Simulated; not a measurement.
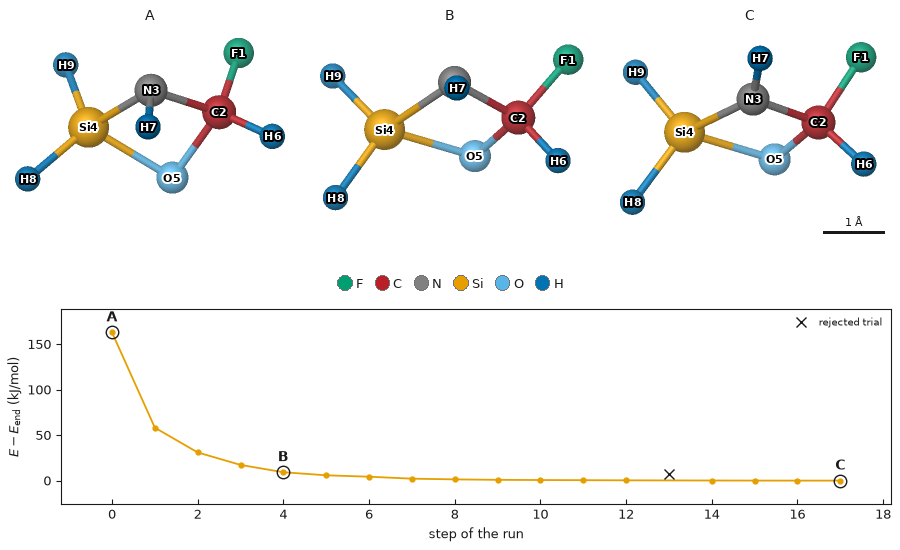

Frames of a relaxation of CH₄FNOSi, marked on the history of the run. Style: ball-and-stick. Shown from a free direction.

The run was meant to prepare an end point of a later path (hydrogen shift) calculation, from a guessed geometry; whether the relaxed structure still is that end point isn't judged here.

These are results of RKS B3LYP-D4/def2-SVP, not measurements.

Input
```yaml
crystal:
  periodic: [false, false, false]
  atoms:
    - { symbol: F, position_ang: [-0.5605, 1.7835, 0.6023] }
    - { symbol: C, position_ang: [0.0907, 1.0499, -0.2611] }
    - { symbol: "N", position_ang: [0.8213, -0.0075, 0.4063] }
    - { symbol: Si, position_ang: [-0.4038, -1.0206, 0.2392] }
    - { symbol: O, position_ang: [-0.7234, 0.0657, -0.9813] }
    - { symbol: H, position_ang: [0.6906, 1.6651, -0.9632] }
    - { symbol: H, position_ang: [1.5917, -0.3706, -0.1988] }
    - { symbol: H, position_ang: [0.0078, -2.3282, -0.2654] }
    - { symbol: H, position_ang: [-1.4258, -0.8836, 1.4049] }
basis:
  gaussian: { orbitals: def2-SVP }
hamiltonian:
  xc: b3lyp
  dispersion: d4
relax:
  f_tol: 0.02
  max_steps: 50
```

Launched with:
```bash
dft run input.yaml --threads 2 --pin off --max-ram 3072MiB --backend cpu --events-out ev --progress --plain --runs-dir out
```

Q: Describe the path.

A: Over 16 accepted moves (17 points after the start) the energy falls by 162.9 kJ/mol. Largest force component: 7.4 eV/Å at the start, 0.011 eV/Å at the end. The line search rejected the trial step at point 13 of the run, counted from 0. H7 moves most after the best rigid fit: 1.15 Å. Largest moves by element: H 1.15 Å, F 0.54 Å, O 0.48 Å, C 0.18 Å, N 0.17 Å, Si 0.12 Å. Some distances before and after: N3–Si4 1.598 → 1.737 Å, F1–C2 1.307 → 1.375 Å, Si4–H9 1.556 → 1.489 Å, C2–O5 1.466 → 1.408 Å. Among the angles between lasting bonds that change: Si4–N3–H7 106.5° → 142.4°, H8–Si4–H9 121.5° → 109.0°, C2–N3–H7 111.0° → 122.4°. From step 0 to 4: H7 moves most (0.68 Å), energy −153.7 kJ/mol. From step 4 to 17: H7 moves most (0.50 Å), energy −9.21 kJ/mol.

| step | E − E(0), kJ/mol | largest force component, eV/Å | note |
| --- | --- | --- | --- |
| 0 | 0.00 | 7.3737 |  |
| 1 | -104.67 | 2.7479 |  |
| 2 | -131.90 | 0.9480 |  |
| 3 | -145.61 | 1.1129 |  |
| 4 | -153.67 | 0.9641 |  |
| 5 | -157.03 | 0.6287 |  |
| 6 | -158.59 | 0.5173 |  |
| 7 | -160.74 | 0.1711 |  |
| 8 | -161.52 | 0.3228 |  |
| 9 | -162.03 | 0.4120 |  |
| 10 | -162.24 | 0.2424 |  |
| 11 | -162.40 | 0.0896 |  |
| 12 | -162.56 | 0.0758 |  |
| 13 | -156.00 | 1.9775 | rejected |
| 14 | -162.77 | 0.1352 |  |
| 15 | -162.84 | 0.0551 |  |
| 16 | -162.88 | 0.0264 |  |
| 17 | -162.89 | 0.0113 |  |

Time and hardware: the B3LYP-D4/def2-SVP relaxation behind this (9 atoms in its input) took 61 s of wall time on 2 threads of Intel Xeon Platinum 8488C (Sapphire Rapids), with a peak memory of 0.19 GiB. The host was shared, so the time is rough. The program was a development build.
